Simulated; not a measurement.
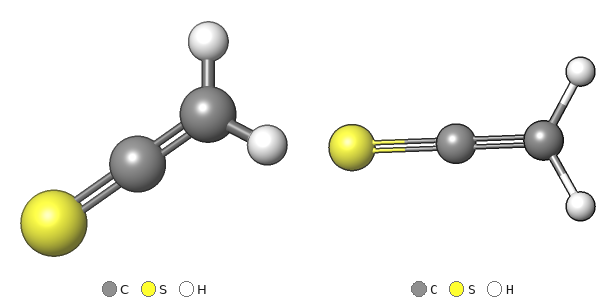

Simulated data, not a measurement (program: the program).

The same structure drawn twice, from different directions.

Description:

Formula C₂H₂S. As SMILES it reads `C=C=S`. All atoms lie on one plane. Coordination: 1 C trigonal planar; 1 C linear.

Run time: the PBE0-D4/def2-TZVP relaxation behind this (5 atoms in its input) needed 8.5 s of wall time on 2 threads of Arm Neoverse V2. The host was shared, and the program was a development build.
